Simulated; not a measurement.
# Phonons of TiTe₂

A single layer of TiTe₂ with a hexagonal cell, 3.6 Å from its lowest to its highest nuclei, a = 3.610 Å in the plane. The phonons were computed with LDA by linear response on a 4 × 4 × 1 mesh of wavevectors.

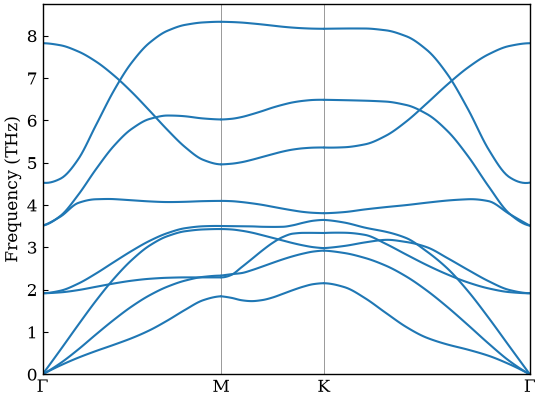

## Read from the plot

1. How many atoms does the primitive cell hold, judging by the number of branches?
2. What is the highest frequency on the path, in THz and in cm⁻¹?

## Answers

1. Three: there are 9 branches, three for each atom.
2. 8.33 THz, which is 278 cm⁻¹.

Run time: 25 min on 4 threads of Arm Neoverse V1, shared host (DFPT phonons, LDA, TiTe2, 3 atoms, k-mesh 20×20×1, cutoff 420 eV, q-mesh 4×4×1).
